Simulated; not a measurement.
# F started in the widest void in zincblende BAs, 65 atoms, charge −1

Wanted: path and barrier of the jump (PBEsol and HSE06).

Program: an electronic-structure code, PAW, plane waves. These are calculated values, not measurements.

## Step 1: The starting cell

65 atoms (32 B, 32 As, 1 F); a = 9.536 Å, b = 9.536 Å, c = 9.536 Å, α = 90.00°, β = 90.00°, γ = 90.00°. All atoms were shaken off their sites by about 0.02 Å along each axis. Defect site 1: (0.500, 0.500, 0.750).

Plan of the steps: (2) PBEsol relaxation at the single k point (¼, ¼, ¼), on 1 × NVIDIA GB200 with 8 threads of Arm Neoverse-V2; (3) HSE06 single point at the single k point (¼, ¼, ¼), on 1 × NVIDIA GB200 with 8 threads of Arm Neoverse-V2; (4) PBEsol band at the single k point (¼, ¼, ¼), on 1 × NVIDIA GB200 with 8 threads of Arm Neoverse-V2; (5) HSE06 single point at the single k point (¼, ¼, ¼), on 1 × NVIDIA GB200 with 8 threads of Arm Neoverse-V2.

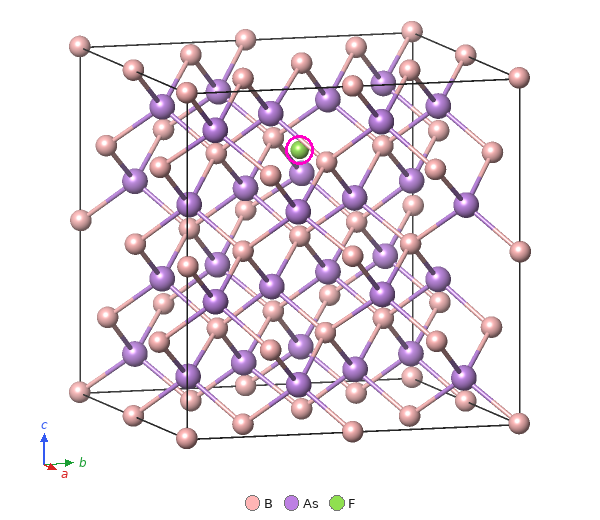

Start, viewed slightly off an axis; boron pink, arsenic purple, fluorine green. Rings mark the defect. Atoms on faces are repeated.

## Step 2: Relaxation of the positions (PBEsol)

Contents of in.yaml:

```yaml
crystal:
  lattice:
    - [9.535764, 0.000000, 0.000000]
    - [0.000000, 9.535764, 0.000000]
    - [0.000000, 0.000000, 9.535764]
  atoms:
    - { symbol: B, position: [0.000744, 0.998180, 0.003349] }
    - { symbol: B, position: [0.996961, 0.002841, 0.499574] }
    - { symbol: B, position: [0.995980, 0.498635, 0.000634] }
    - { symbol: B, position: [0.999647, 0.497746, 0.508833] }
    - { symbol: B, position: [0.499148, 0.999141, 0.001547] }
    - { symbol: B, position: [0.501399, 0.004381, 0.498477] }
    - { symbol: B, position: [0.501508, 0.504530, 0.000505] }
    - { symbol: B, position: [0.500502, 0.499610, 0.499830] }
    - { symbol: B, position: [0.251729, 0.251616, 0.001516] }
    - { symbol: B, position: [0.248647, 0.248368, 0.498915] }
    - { symbol: B, position: [0.250827, 0.749362, 0.002122] }
    - { symbol: B, position: [0.251181, 0.750611, 0.496739] }
    - { symbol: B, position: [0.750342, 0.247976, 0.000191] }
    - { symbol: B, position: [0.746888, 0.249292, 0.500233] }
    - { symbol: B, position: [0.750099, 0.749434, 0.002357] }
    - { symbol: B, position: [0.746517, 0.753358, 0.499550] }
    - { symbol: B, position: [0.254572, 0.000328, 0.253762] }
    - { symbol: B, position: [0.249487, 0.998026, 0.749882] }
    - { symbol: B, position: [0.247997, 0.501267, 0.249250] }
    - { symbol: B, position: [0.246753, 0.501911, 0.750322] }
    - { symbol: B, position: [0.749958, 0.995870, 0.248646] }
    - { symbol: B, position: [0.746961, 0.999776, 0.753527] }
    - { symbol: B, position: [0.747728, 0.496962, 0.254288] }
    - { symbol: B, position: [0.751565, 0.499087, 0.747841] }
    - { symbol: B, position: [0.999010, 0.251004, 0.247833] }
    - { symbol: B, position: [0.999165, 0.250763, 0.752138] }
    - { symbol: B, position: [0.001378, 0.749790, 0.251796] }
    - { symbol: B, position: [0.994903, 0.748367, 0.748402] }
    - { symbol: B, position: [0.499437, 0.251641, 0.244313] }
    - { symbol: B, position: [0.497598, 0.249076, 0.749378] }
    - { symbol: B, position: [0.498135, 0.751673, 0.251208] }
    - { symbol: B, position: [0.499783, 0.749713, 0.750339] }
    - { symbol: As, position: [0.125714, 0.123883, 0.125109] }
    - { symbol: As, position: [0.124928, 0.124365, 0.624593] }
    - { symbol: As, position: [0.123427, 0.623934, 0.124297] }
    - { symbol: As, position: [0.128076, 0.625563, 0.626227] }
    - { symbol: As, position: [0.624061, 0.123459, 0.126774] }
    - { symbol: As, position: [0.626595, 0.125828, 0.624061] }
    - { symbol: As, position: [0.621380, 0.626869, 0.125284] }
    - { symbol: As, position: [0.623990, 0.624434, 0.621521] }
    - { symbol: As, position: [0.375318, 0.370890, 0.122800] }
    - { symbol: As, position: [0.374543, 0.376620, 0.626656] }
    - { symbol: As, position: [0.375622, 0.874075, 0.127227] }
    - { symbol: As, position: [0.372597, 0.877111, 0.626572] }
    - { symbol: As, position: [0.876352, 0.374922, 0.125612] }
    - { symbol: As, position: [0.877233, 0.373266, 0.626250] }
    - { symbol: As, position: [0.874669, 0.872694, 0.123807] }
    - { symbol: As, position: [0.876393, 0.878966, 0.623641] }
    - { symbol: As, position: [0.378681, 0.124534, 0.376582] }
    - { symbol: As, position: [0.372737, 0.126718, 0.872912] }
    - { symbol: As, position: [0.378174, 0.623562, 0.375497] }
    - { symbol: As, position: [0.375618, 0.624257, 0.872708] }
    - { symbol: As, position: [0.875063, 0.125052, 0.376614] }
    - { symbol: As, position: [0.877159, 0.123528, 0.872628] }
    - { symbol: As, position: [0.872291, 0.628080, 0.375455] }
    - { symbol: As, position: [0.879674, 0.622803, 0.876198] }
    - { symbol: As, position: [0.126227, 0.372115, 0.372665] }
    - { symbol: As, position: [0.126149, 0.375283, 0.872828] }
    - { symbol: As, position: [0.127843, 0.876561, 0.375923] }
    - { symbol: As, position: [0.125306, 0.871824, 0.875291] }
    - { symbol: As, position: [0.623737, 0.375532, 0.375923] }
    - { symbol: As, position: [0.624098, 0.372075, 0.876330] }
    - { symbol: As, position: [0.624813, 0.875575, 0.375541] }
    - { symbol: As, position: [0.621429, 0.877315, 0.876127] }
    - { symbol: F, position: [0.499167, 0.499464, 0.749037] }
  symmetry: { detect: false }
kpoints:
  mp_grid: { grid: [1, 1, 1], shift: [0.25, 0.25, 0.25] }
hamiltonian:
  xc: pbesol
total_charge: -1
scf:
  occupations: { method: fermi_dirac, width: 0.01 }
relax:
  f_tol: 0.03
  max_steps: 80
  escape_saddle: false
  adjacent_minimum: "off"
output:
  forces: true
  eigenvalues: true
  populations: true
  charged_corrections: { epsilon: 9.8 }
```

On the command line:

```
$ dft run in.yaml --threads 8 --pin off --max-ram 118750MiB --runs-dir r --events-out ev --progress --plain --backend cuda --devices 0, --max-vram 170GiB
```

The log of this run was not kept. Its report gave:

```
                           item             value
                    plane waves             16879
                       k points                 1
                          bands               357
                      electrons               584
SCF iterations of the last step                 6
               free energy (eV)      -159689.6678
        E at zero smearing (eV)      -159689.6678
              Fermi energy (eV)            11.748
           largest force (eV/Å)  0.009 on atom 42
             monopole term (eV)             0.219
```

Run time: 3.8 s. Hardware: 1 × NVIDIA GB200 with 8 threads of Arm Neoverse-V2, shared host; peak host memory 1.9 GiB.

Recorded steps of the relaxation:

```
accepted step  energy change (eV)  largest force component (eV/Å)  SCF cycles
            1               0.000                           1.508           6
            2              -0.833                           0.556           5
            3              -0.970                           0.166           5
            4              -0.979                           0.052           6
            5              -0.980                           0.006           6
```

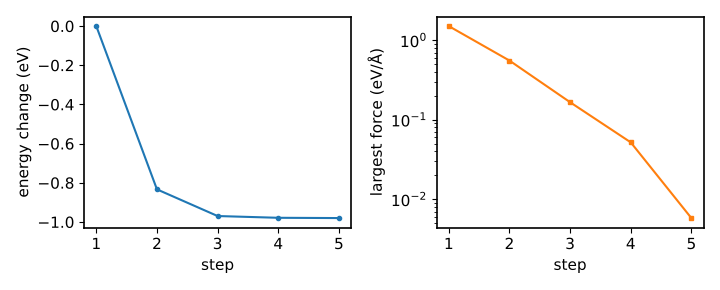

Energy and largest force component along the relaxation.

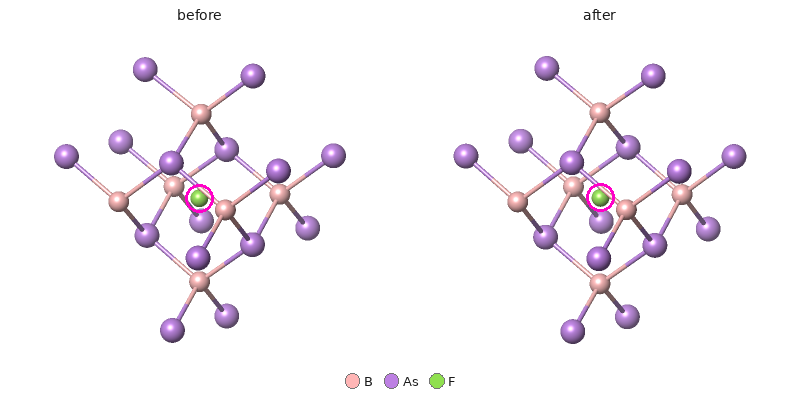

Close-up of the defect before (left) and after (right) the relaxation. The placed atom is ringed.

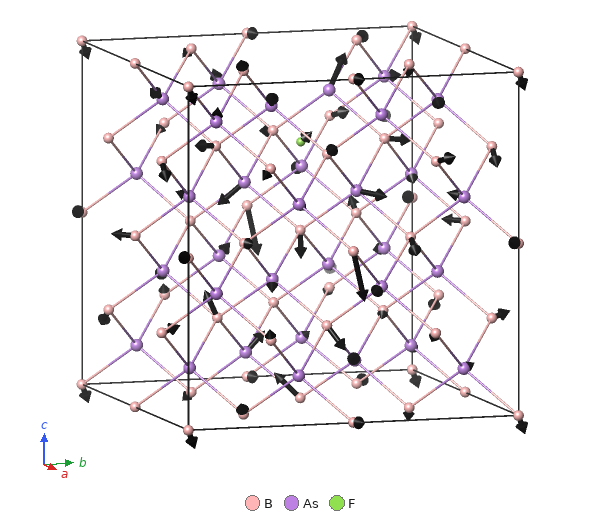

The relaxed cell; black arrows show the larger shifts of the atoms, drawn 15 times longer.

The shell about the placed atom F65 (Å):

```csv
atom,before (Å),after (Å),own shift (Å)
As52,2.048,2.126,0.092
As40,2.077,2.127,0.064
As62,2.090,2.127,0.056
As42,2.036,2.133,0.068
B32,2.386,2.424,0.053
B7,2.399,2.424,0.070
B24,2.407,2.425,0.040
B20,2.407,2.452,0.035
```

Top filled level 10.791 eV, lowest empty level 12.705 eV: 1.91 eV apart at the single k point (¼, ¼, ¼).

(Continued in part 2 of 3.)
